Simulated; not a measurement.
# Single-point calculation of Ru

Ru (1 atom in the cell), computed with DFT, PBE, PAW with the program's default frozen-core files, scalar-relativistic, no spin polarisation.

It belongs to a series of runs on one base structure; here: volume scaled by 1.001, to set the pressure.

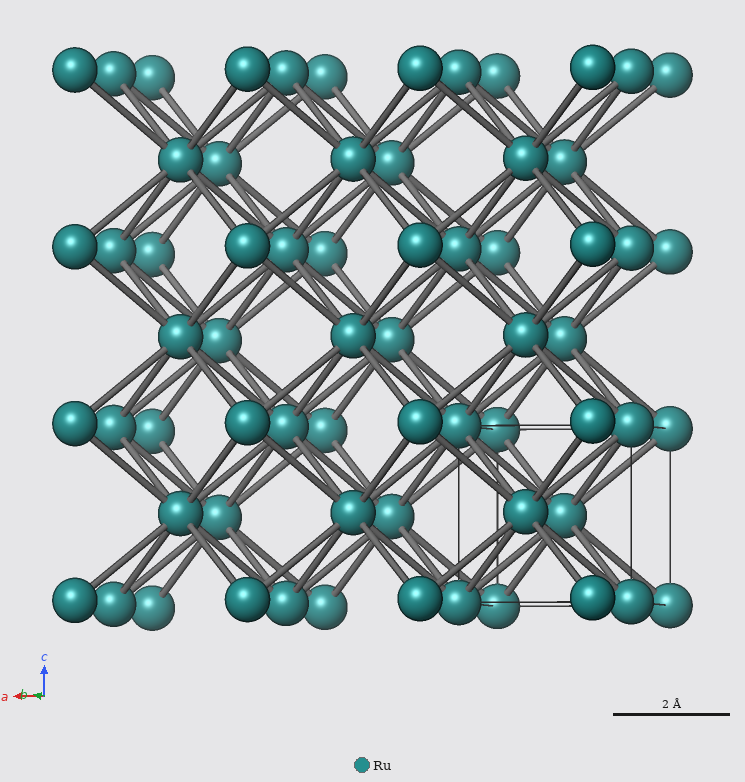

Figure 1. The input geometry (ball-and-stick view of the cell 2 times as large as that of the calculation, set on its symmetry axes, repeated 3 × 2 × 3, seen at an oblique angle). Near neighbours in the crystal (not all of them lie inside the picture): Ru has 8 Ru at 2.65 Å.

### Summary

- outcome: converged
- space group (tolerance 0.01 Å): Im-3m (229)
- electrons treated: 16
- free energy: −5878.0715 eV
- Fermi energy: 22.326 eV
- pressure: −0.30 GPa
- largest force (length of the vector): under 0.001 eV/Å
- hardware: 1 thread of Intel Xeon (Granite Rapids), 64 GiB of memory available, shared host
- wall time: 1.6 s
- peak memory: 0.37 GiB

### Input
```yaml
crystal:
  lattice:
    - [-1.5270976574, 1.5270976574, 1.5270976574]
    - [1.5270976574, -1.5270976574, 1.5270976574]
    - [1.5270976574, 1.5270976574, -1.5270976574]
  atoms:
    - { symbol: Ru, position: [0.0, 0.0, 0.0] }
kpoints:
  mp_grid: { grid: [18, 18, 18] }
scf:
  occupations: { method: fermi_dirac, width: 0.05 }
hamiltonian:
  xc: pbe
  pseudopotentials: { kind: paw }
output:
  forces: true
  stress: true
  eigenvalues: true
  write_density: true
  write_potential: true
  elf: true
  volumetric_format: npy
```

Run as:
```bash
dft run input.yaml --threads 1 --pin off --max-ram 3584MiB --backend cpu --events-out ev --progress --plain --runs-dir out
```

### What the program printed
```
Engine: dft, x86_64-unknown-linux-gnu
Pseudopotentials: kind: paw
Pseudopotential: Ru, paw, valence charge 16, recommended cutoff 420 eV (normal), Ru.paw
Functional definition: PBE
  parameter kappa = 0.804
  parameter beta = 0.06672455060314922
  exchange = pbe_x(kappa = kappa, mu = beta*pi^2/3)
  correlation = pbe_c(beta = beta)
Crystal: 1 atoms, lattice volume = 14.245 Å³
Basis set: ecut = 420 eV, 321 PW (Γ), exchange–correlation on 36×36×36 points (8 copies of the dense FFT grid, shifted against one another)
Bands: 12, of which v1, the nominal top of the filled ones, is band 8 counted from 1 (7 counted from 0)
Symmetry: 48 space group operations
Space group: Im-3m (ITA 229), of the structure as read, at distance tolerance 2.4e-5 Å
k-points: 195 of 5832
Non-local potential: Ru, projectors of the file, l = 0: 3, l = 1: 2, l = 2: 2, l = 3: 1
PAW form: soft (Blöchl's): semilocal exchange-correlation on the pseudo side does not see the compensation charge
PAW one-centre angular grid: Ru, 590 points (default); XC on 64 Gauss nodes
Initial density: superposition of atomic densities (neutral atoms: chi_scale 0, normalization atom), corrected by the library's trained network
Initial wavefunctions: pseudopotential atomic-orbital guess
Functional: x = pbe(κ = 0.804, μ = 0.2195149727645171), c = pbe(β = 0.06672455060314922)
SCF iter   1: F=—  HF=-5878.071426 eV  |F-HF|=—  |Δ(HF+E_count)|=         —  Δρ=4.25e-3  dr2=4.54e-4  ethr=1.77e-3  ⟨swp⟩=5.2  Hψ=12974  notcnv=0
preconditioner: auto → none  [metal: Δε(μ)=0.008 eV  Ē_g=10.866 eV  σ=0.050 eV  W_gap=0.04  n_scr=0 (ndim 8)  ℏωp=27.8 eV  f_vac=0.000  D(μ)=2.02/eV (n_scr^D=42)]
SCF iter   2: F=—  HF=-5878.071324 eV  |F-HF|=—  |Δ(HF+E_count)|=   1.02e-4  Δρ=2.14e-3  dr2=1.15e-4  ethr=2.84e-6  ⟨swp⟩=2.0  Hψ=5381  notcnv=0
SCF iter   3: F=—  HF=-5878.071489 eV  |F-HF|=—  |Δ(HF+E_count)|=   1.64e-4  Δρ=3.40e-4  dr2=1.52e-5  ethr=7.22e-7  ⟨swp⟩=2.0  Hψ=3855  notcnv=0
SCF iter   4: F=—  HF=-5878.071481 eV  |F-HF|=—  |Δ(HF+E_count)|=   7.43e-6  Δρ=1.18e-4  dr2=1.40e-6  ethr=9.50e-8  ⟨swp⟩=2.5  Hψ=3337  notcnv=0
iter 5 did not close the SCF: its close was put off for the readings that it lacked (scf_convergence_deferred on its scf_iter line)
SCF iter   5: F=-5878.071481 eV  HF=-5878.071481 eV  |F-HF|=7.07e-9  |Δ(HF+E_count)|=   2.08e-7  Δρ=1.36e-5  dr2=6.96e-9  ethr=8.76e-9  ⟨swp⟩=2.2  Hψ=3154  notcnv=0
SCF iter   6: F=-5878.071481 eV  HF=-5878.071481 eV  |F-HF|=1.92e-9  |Δ(HF+E_count)|=   9.28e-9  Δρ=4.91e-6  dr2=3.06e-9  ethr=4.35e-11  ⟨swp⟩=4.3  Hψ=11951  notcnv=0
SCF 1 converged in 6 iterations: F = -5878.071481 eV  dr2 = 3.06e-9
  greatest PAW one-centre occupation: 0.998 electrons in one spin orbital (limit 2), on the Ru atom at site 0 (counted from 0), in its partial waves of l = 0
```

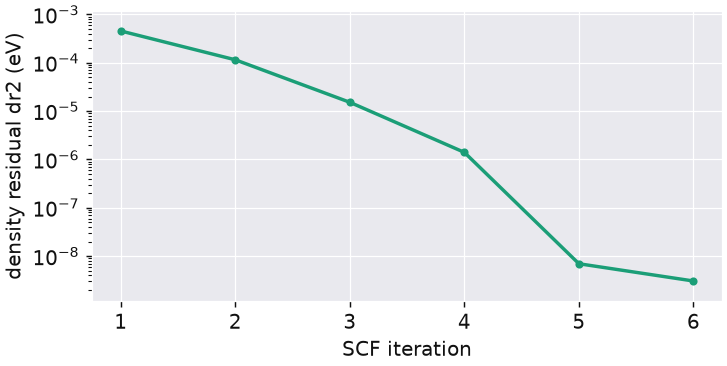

Figure 2. Convergence of the self-consistent field: density residual dr2 against the SCF iteration. The residual falls at every step.

```
SCF converged after 6 iterations
Free energy (F): -5878.071481 eV
Harris-Foulkes:  -5878.071481 eV  (|F-HF|=1.92e-9)
Internal energy: -5878.055087 eV  (E = F + TS)
E sigma→0 (E₀):  -5878.063284 eV
Entropy (-TS):   -0.016394 eV (-16.394 meV/atom)
Fermi energy:    22.325869 eV
--- Per-component energies (eV) ---
  E_band       = -70.588830
  E_kinetic    = 513.475115
  E_local      = -1309.091834  (includes V_loc(G=0)·N_el)
  E_nonlocal   = 343.997152
  E_hartree    = 420.739512
  E_xc         = -189.948558
  E_vxc        = -238.408092  (∫ρ·V_xc dr)
  E_paw        = -3461.011159  (= ΣΔE_a)
  E_vpaw       = -222.042249  (= ΣTr[D̂ρ^β])
  E_aug_tail   = -0.000187  (compensation charges beyond the density's cutoff)
  E_ewald      = -2196.215127
  E_smearing   = -0.016394  (= −TS)
  E_closure    = 0.000000  (closes the sum)
  Σ components = -5878.071481   (vs F -5878.071481, Δ=0.00e0)
--- Forces (eV/Å), atoms counted from 1 ---
  atom   1  Ru     0.00000000    -0.00000000     0.00000000
  max |Σ_I F_I| component: 1.44e-31 eV/Å
--- Stress (GPa, compression-positive) ---
       -0.295397       0.000000       0.000000
        0.000000      -0.295397      -0.000000
        0.000000      -0.000000      -0.295397
  P = ⅓ Tr σ = -0.2954 GPa (-2.954 kbar)
--- Band table (eV; the first three rows and the last of 195) ---
  k-point 0: bands = ["-50.7505", "-20.2044", "-20.2044", "-20.2044", "14.4742", "19.5971", "19.5971", "19.5971", "22.2372", "22.2372", "39.2182", "39.2182"]
  k-point 1: bands = ["-50.7457", "-20.2334", "-20.2137", "-20.2043", "14.6073", "19.5363", "19.5937", "19.7106", "22.1565", "22.2409", "39.2934", "39.3616"]
  k-point 2: bands = ["-50.7319", "-20.3167", "-20.2407", "-20.2045", "14.9888", "19.3656", "19.5742", "20.0458", "21.9693", "22.2546", "39.4354", "39.6515"]
  k-point 194: bands = ["-50.4731", "-20.8597", "-20.8597", "-20.8597", "16.2436", "16.2436", "24.0815", "24.0815", "24.0815", "31.5274", "31.5274", "31.5274"]
```

### File rho_z.tsv
```
# z_ang	rho[e/angstrom^3]
# format = dft-planar-average/11
# lattice	-1.527097657	1.527097657	1.527097657
# lattice	1.527097657	-1.527097657	1.527097657
# lattice	1.527097657	1.527097657	-1.527097657
# sites	1
# site	44	0.000000000	0.000000000	0.000000000
0.000000	2.123355e0
0.146945	2.053639e0
0.293890	1.851266e0
0.440835	1.542916e0
0.587780	1.184714e0
0.734725	8.491213e-1
0.881670	5.932010e-1
1.028615	4.370997e-1
1.175560	3.635697e-1
1.322505	3.433048e-1
1.469450	3.635697e-1
1.616395	4.370997e-1
1.763340	5.932010e-1
1.910286	8.491213e-1
2.057231	1.184714e0
2.204176	1.542916e0
2.351121	1.851266e0
2.498066	2.053639e0
```

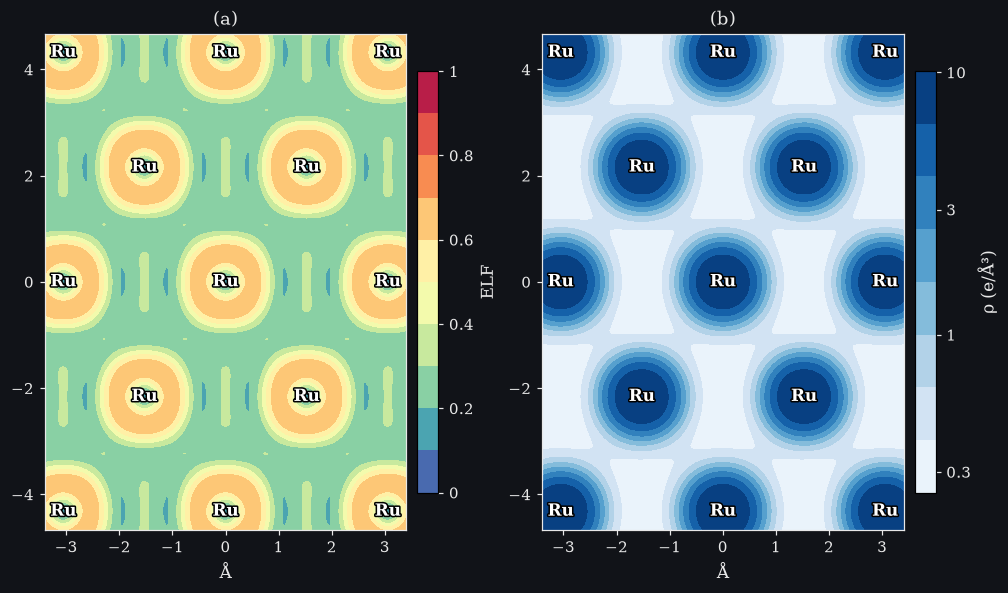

Figure 3. (a) ELF; (b) valence electron density on the (101̄) plane of the conventional cell. The section cuts through Ru sites. Ru–Ru (2.65 Å): ρ is about 0.41 e/Å³ halfway; the ELF is about 0.30 at the midpoint; no shared electron pair. Away from the nuclei the density in this plane falls to 0.25 e/Å³ at its lowest. The strong features right at Ru lie inside the PAW spheres (semicore, d or f shells) and say nothing about bonding. In a PAW calculation such maps are meaningful between the atoms, not at the nuclei.
